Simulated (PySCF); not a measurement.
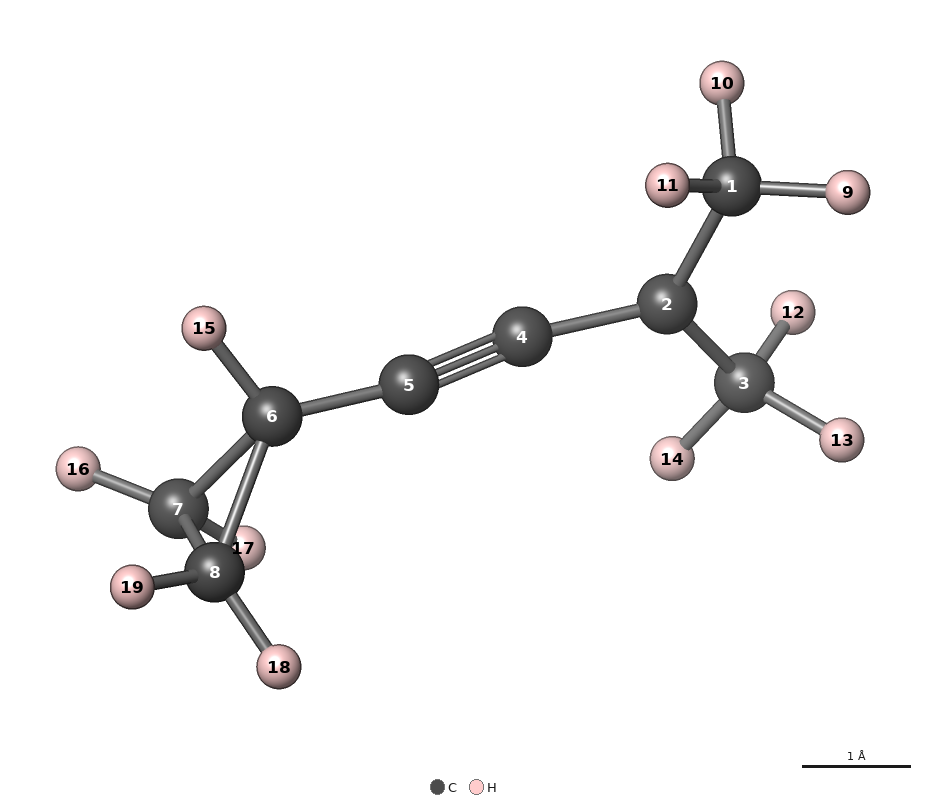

Numbered structure. The species has charge +1 and is a spin singlet. Geometry: a frame of a GFN2-xTB molecular-dynamics simulation, not a minimum.

List the bonds and their lengths. Leave out bonds to hydrogen.

```tsv
bond	length (Å)	order
C1–C2	1.470	single
C2–C3	1.438	single
C2–C4	1.398	single
C4–C5	1.232	triple
C5–C6	1.330	single
C6–C7	1.564	single
C6–C8	1.581	single
C7–C8	1.497	single
```

Cost: the PBE0/pcSseg-1 NMR shielding run behind this (19 atoms in its input) took 70 s on one thread (processor not recorded).
